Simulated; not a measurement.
# I(V) of Os(0001) / 5.0 Å / 3 layers Pd(111) / 4.5 Å / Os(0001), part 2 of 2

How does Os(0001) / 5.0 Å / 3 layers Pd(111) / 4.5 Å / Os(0001) conduct as the bias rises, and where does the voltage fall?

unnamed code; plane-wave DFT, PBE, PAW files; density and current solved under bias between two reservoirs (Landauer), atoms on ideal sites; PAW set soft_1.

So far. Step 2 (With a voltage probe of 50 meV): The biased cycles converged, and the potential of a lead differs from one period to the next by at most 62 meV, more than the few hundredths of an eV wanted.

### Step 3. Coherent transport alone

The probe is taken away, which leaves coherent transport: elastic scattering and the film's resonances stay, the loss of phase and energy in the film goes, and states bound in the film are filled by rule, by the side they lie on.

The input, input.yaml:

```yaml
crystal:
  lattice:
    - [2.7341, 0.0, 0.0]
    - [-1.36705, 2.3678000565, 0.0]
    - [0.0, 0.0, 75.5623123762]
  atoms:
    - { symbol: Os, position: [0.3333333333, 0.6666666667, 0.0926387743] }
    - { symbol: Os, position: [0.6666666667, 0.3333333333, 0.1212224681] }
    - { symbol: Os, position: [0.3333333333, 0.6666666667, 0.1498061619] }
    - { symbol: Os, position: [0.6666666667, 0.3333333333, 0.1783898557] }
    - { symbol: Os, position: [0.3333333333, 0.6666666667, 0.2069735495] }
    - { symbol: Os, position: [0.6666666667, 0.3333333333, 0.2355572433] }
    - { symbol: Os, position: [0.3333333333, 0.6666666667, 0.2641409371] }
    - { symbol: Os, position: [0.6666666667, 0.3333333333, 0.2927246309] }
    - { symbol: Os, position: [0.3333333333, 0.6666666667, 0.3213083247] }
    - { symbol: Os, position: [0.6666666667, 0.3333333333, 0.3498920185] }
    - { symbol: Os, position: [0.3333333333, 0.6666666667, 0.3784757123] }
    - { symbol: Os, position: [0.6666666667, 0.3333333333, 0.4070594061] }
    - { symbol: Pd, position: [0.0, 0.0, 0.4732299592] }
    - { symbol: Pd, position: [0.3333333333, 0.6666666667, 0.5033085277] }
    - { symbol: Pd, position: [0.6666666667, 0.3333333333, 0.5333870961] }
    - { symbol: Os, position: [0.6666666667, 0.3333333333, 0.5929405939] }
    - { symbol: Os, position: [0.3333333333, 0.6666666667, 0.6215242877] }
    - { symbol: Os, position: [0.6666666667, 0.3333333333, 0.6501079815] }
    - { symbol: Os, position: [0.3333333333, 0.6666666667, 0.6786916753] }
    - { symbol: Os, position: [0.6666666667, 0.3333333333, 0.7072753691] }
    - { symbol: Os, position: [0.3333333333, 0.6666666667, 0.7358590629] }
    - { symbol: Os, position: [0.6666666667, 0.3333333333, 0.7644427567] }
    - { symbol: Os, position: [0.3333333333, 0.6666666667, 0.7930264505] }
    - { symbol: Os, position: [0.6666666667, 0.3333333333, 0.8216101443] }
    - { symbol: Os, position: [0.3333333333, 0.6666666667, 0.8501938381] }
    - { symbol: Os, position: [0.6666666667, 0.3333333333, 0.8787775319] }
    - { symbol: Os, position: [0.3333333333, 0.6666666667, 0.9073612257] }
kpoints:
  mp_grid: { grid: [8, 8, 1] }
hamiltonian:
  xc: pbe
  pseudopotentials: { kind: paw, paw: { folder: soft_1 } }
scf:
  occupations: { method: fermi_dirac, width: 0.1 }
  max_iter: 80
output:
  current_voltage:
    leads: [[5, 7], [20, 22]]
    bias: [0.5]
    kmesh: [16, 16]
    de: 0.036
    electrode_ends: [11, 15]
  write_potential: true
  write_density: true
  volumetric_format: npy
```

Started as:

```
$ dft run input.yaml --threads 4 --pin off --max-ram 15360MiB --backend cpu --events-out ev --progress --plain --runs-dir out
```

Numbers of over 12 decimals in the logs are rounded to 6 here.

Log:

```text
[...]
Crystal: 27 atoms, lattice volume = 489.175 Å³
Basis set: ecut = 420 eV, 9595 PW (Γ)
Bands: 263, of which v1, the nominal top of the filled ones, is band 219 counted from 1 (218 counted from 0)
Symmetry: 6 space group operations
[...]
k-points: 10 of 64 (time reversal used)
[...]
SCF iter   1: F=—  HF=-294219.964977 eV  |F-HF|=—  |Δ(HF+E_count)|=         —  Δρ=2.56e-1  dr2=2.90e4  ethr=3.10e-3  ⟨swp⟩=7.7  Hψ=24005  notcnv=0  defer=300
[...]
SCF iter  14: F=-294175.411928 eV  HF=-294175.411928 eV  |F-HF|=4.26e-8  |Δ(HF+E_count)|=   6.87e-9  Δρ=1.65e-6  dr2=4.66e-8  ethr=2.28e-11  ⟨swp⟩=3.2  Hψ=6141  notcnv=0
SCF 1 converged in 14 iterations: F = -294175.411928 eV  dr2 = 4.66e-8
[...]
bias +0 V, iteration  1: dr2 2.55e-1 eV, mean Fermi level 18.4287 eV
bias +0 V, iteration  2: dr2 1.41e-2 eV, mean Fermi level 18.4303 eV
bias +0 V, iteration  3: dr2 2.01e-3 eV, mean Fermi level 18.4317 eV
bias +0 V, iteration  4: dr2 2.01e-4 eV, mean Fermi level 18.4317 eV
bias +0 V, iteration  5: dr2 1.54e-5 eV, mean Fermi level 18.4317 eV
bias +0 V, iteration  6: dr2 3.43e-7 eV, mean Fermi level 18.4317 eV
bias +0 V, iteration  7: dr2 1.02e-7 eV, mean Fermi level 18.4317 eV
bias +0 V, iteration  8: dr2 4.40e-8 eV, mean Fermi level 18.4317 eV
bias +0.5 V, iteration  1: dr2 5.07e2 eV, mean Fermi level 18.5139 eV
bias +0.5 V, iteration  2: dr2 1.07e2 eV, mean Fermi level 18.4730 eV
bias +0.5 V, iteration  3: dr2 2.10e1 eV, mean Fermi level 18.4600 eV
bias +0.5 V, iteration  4: dr2 1.36e-1 eV, mean Fermi level 18.4493 eV
bias +0.5 V, iteration  5: dr2 1.09e-2 eV, mean Fermi level 18.4498 eV
bias +0.5 V, iteration  6: dr2 2.01e-3 eV, mean Fermi level 18.4518 eV
bias +0.5 V, iteration  7: dr2 4.73e-3 eV, mean Fermi level 18.4515 eV
bias +0.5 V, iteration  8: dr2 2.21e-4 eV, mean Fermi level 18.4503 eV
bias +0.5 V, iteration  9: dr2 3.90e-5 eV, mean Fermi level 18.4506 eV
bias +0.5 V, iteration 10: dr2 1.77e-6 eV, mean Fermi level 18.4507 eV
bias +0.5 V, iteration 11: dr2 3.76e-7 eV, mean Fermi level 18.4507 eV
bias +0.5 V, iteration 12: dr2 3.43e-8 eV, mean Fermi level 18.4507 eV
transmission: 177 of 1770 steps passed
transmission: 354 of 1770 steps passed
[...]
transmission: 1770 of 1770 steps passed
[...]
SCF converged after 14 iterations
Free energy (F): -294175.411928 eV
[...]
Internal energy: -294174.672690 eV  (E = F + TS)
E sigma→0 (E₀):  -294175.042309 eV
Entropy (-TS):   -0.739238 eV (-27.379 meV/atom)
Fermi energy:    18.422989 eV
[...]
--- Band table (eV; the first three rows and the last of 10) ---
  k-point 0: bands = [... 215 lower, 17.3117, 17.3117, 17.3617, 17.3617, 17.3618, 17.3618, 17.7048, 17.7855, ... 84 higher]
  k-point 1: bands = [... 215 lower, 16.9082, 17.0180, 17.0592, 17.0635, 17.1191, 17.1920, 17.2258, 17.2261, ... 84 higher]
  k-point 2: bands = [... 215 lower, 17.6344, 17.6914, 17.7080, 17.7449, 17.7610, 17.7826, 17.9858, 17.9859, ... 84 higher]
  k-point 9: bands = [... 215 lower, 19.3900, 19.3921, 19.4117, 19.4132, 19.7841, 19.7843, 19.8334, 19.8336, ... 84 higher]
--- Current–voltage curve ---
[...]
electrodes : end at 30.76 and 44.80 Å
  density    : 293 bands, filled at a thermal energy of 1.000e-1 eV; current at 300 K
[...]
At 0 V the conductance is 1.5368e-6 S, 2.3738e13 S/m².
  At 0.5 V, more electrons lie in bound states, which couple to no lead and are filled by their side, than have moved since 0 V: before a thin film that holds them the field can be low. See output.current_voltage.electrode_ends.
```

It took 8.3 min on 4 threads of Arm Neoverse V2, shared host; peak memory 3.8 GiB.

Numbers from this step:

* conductance at 0 V: 2.37e13 S/m²
* conductance at 0 V per cell: 0.01983 G₀
* current at 0.5 V: 6.84e-7 A
* voltage drop at 0.5 V: 0.4866 V
* I/V at the lowest positive bias, per cell: 0.01766 G₀

Cell area 6.474 Å². Table of current through one cell, I by bias:

```csv
bias (V),"current through one cell, I (μA)"
0.000,0
0.500,0.684
```

Curves for up to five of the biases; the window between the two Fermi levels is ±V/2. Table of transmission per spin, zone mean by energy, zero at the mean Fermi level; read off at these points:

| energy (eV) | 0 V | 0.5 V |
| --- | --- | --- |
| -0.540 | - | 0.118 |
| -0.468 | - | 0.119 |
| -0.396 | - | 0.0662 |
| -0.360 | - | 0.101 |
| -0.288 | 0.0776 | 0.0428 |
| -0.252 | 0.0981 | 0.0329 |
| -0.216 | 0.0770 | 0.0209 |
| -0.144 | 0.0857 | 0.0282 |
| -0.108 | 0.0798 | 0.0180 |
| -0.036 | 0.0233 | 0.00908 |
| 0.000 | 0.0162 | 0.00788 |
| 0.036 | 0.0115 | 0.00829 |
| 0.108 | 0.00758 | 0.0224 |
| 0.144 | 0.00639 | 0.0206 |
| 0.216 | 0.00507 | 0.00872 |
| 0.288 | 0.00492 | 0.00573 |
| 0.360 | - | 0.00509 |
| 0.396 | - | 0.00528 |
| 0.468 | - | 0.00673 |
| 0.540 | - | 0.0117 |

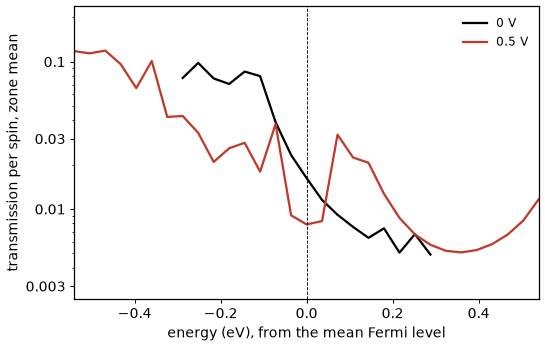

Transmission per spin, zone mean against energy.

The open channels of the leads at 0 V, zone mean by energy, zero at the Fermi level:

| energy (eV) | channels left | channels right |
| --- | --- | --- |
| -0.288 | 1.31 | 1.31 |
| -0.252 | 1.34 | 1.34 |
| -0.216 | 1.34 | 1.34 |
| -0.180 | 1.24 | 1.24 |
| -0.144 | 1.24 | 1.24 |
| -0.108 | 1.24 | 1.24 |
| -0.072 | 1.20 | 1.20 |
| -0.036 | 1.20 | 1.20 |
| 0.000 | 1.20 | 1.20 |
| 0.036 | 1.19 | 1.19 |
| 0.072 | 1.21 | 1.21 |
| 0.108 | 1.21 | 1.21 |
| 0.144 | 1.17 | 1.17 |
| 0.180 | 1.17 | 1.17 |
| 0.216 | 1.12 | 1.12 |
| 0.252 | 1.12 | 1.12 |
| 0.288 | 1.14 | 1.14 |

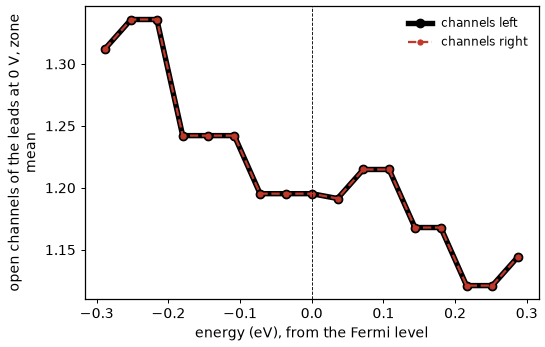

Open channels of the leads at 0 V, zone mean, plotted against energy.

The Hartree potential energy less that at 0 V, planar mean, 0.5 V oscillates, so the rows of the table below give means over windows of 2.37 Å about each position, cut where the curve ends. Its maxima inside the range that stand out by 2 % of the span (Å: eV): 6.1: 0.271, 35.8: -0.115, 38.2: -0.111, 40.4: -0.121. Its minima: 35.0: -0.161, 36.5: -0.148, 39.6: -0.158, 69.4: -0.232.

Table of Hartree potential energy less that at 0 V, planar mean, 0.5 V by z; means over each step:

| z (Å) | Hartree potential energy less that at 0 V, planar mean, 0.5 V (eV) |
| --- | --- |
| 1.19 | 0.0753 |
| 3.56 | 0.188 |
| 5.93 | 0.265 |
| 8.29 | 0.269 |
| 10.67 | 0.269 |
| 13.04 | 0.268 |
| 15.41 | 0.267 |
| 17.77 | 0.265 |
| 20.14 | 0.263 |
| 22.52 | 0.262 |
| 24.89 | 0.261 |
| 27.25 | 0.262 |
| 29.62 | 0.262 |
| 32.00 | 0.225 |
| 34.37 | -0.0748 |
| 36.74 | -0.137 |
| 39.11 | -0.142 |
| 41.48 | -0.168 |
| 43.85 | -0.216 |
| 46.22 | -0.225 |
| 48.59 | -0.225 |
| 50.96 | -0.225 |
| 53.33 | -0.225 |
| 55.70 | -0.224 |
| 58.07 | -0.227 |
| 60.44 | -0.229 |
| 62.81 | -0.231 |
| 65.17 | -0.232 |
| 67.55 | -0.232 |
| 69.92 | -0.222 |
| 72.29 | -0.138 |
| 74.66 | -0.0363 |

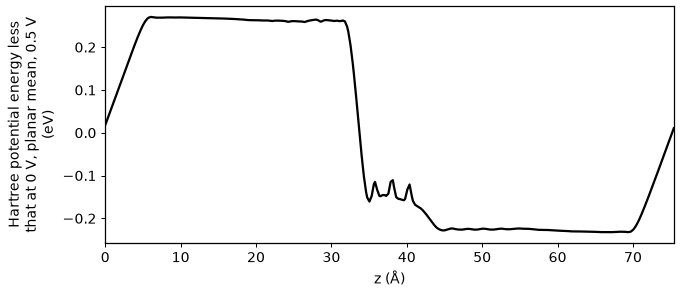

Hartree potential energy less that at 0 V, planar mean, 0.5 V, plotted against z.

The conductance at 0 V is 2.4e13 S/m², 24 % under the 3.1e13 S/m² of the last finished run.

### Step 4. What came out

| Property | Result |
| --- | --- |
| conductance at 0 V, with the probe | 3.1e13 S/m² |
| current density at 0.5 V, with the probe | 1.98e13 A/m² |
| voltage drop at 0.5 V, with the probe | 0.480 V |

With the voltage probe the junction passes 2.0e13 A/m² at 0.5 V and has a conductance of 3.1e13 S/m² at 0 V. With 0.026 G0 per surface cell the junction is in the tunnelling regime. 96.1 % of the bias falls between the cuts in the two leads at 0.5 V, the rest at the reservoirs. The conductance at 0 V is 0.79 times I/V at 0.5 V: with the probe the transmission lists the coherent part alone, so this isn't traced here. The leads' potential fails to repeat by up to 62 meV, more than the few hundredths of an eV wanted. On every other k-point the current with the probe differs by up to 10 % (at 0.5 V), so the mesh isn't converged. On every other k-point the current without the probe differs by up to 0.71 % (at 0.5 V), a sign, though no proof, that the mesh serves. With the voltage probe the current at 0.5 V is 1.87 times that of coherent transport alone; a probe lets electrons enter the film and leave at another wavevector and energy, and it also changes the film's filling under bias. Spin-orbit coupling is left out, which matters for Os. Pd(111) is compressed by 0.60 % in plane to fit Os(0001), at its own atomic volume.

[Logs are printed without paths, hosts, clocks, repeated set-up lines and the standing remarks that a program may print on its own settings, such as how far it seeks lower states.]

[Hosts, paths, dates, database ids (printed as entryN), source tags and the programs' standing remarks are cut or masked in the printed files.]
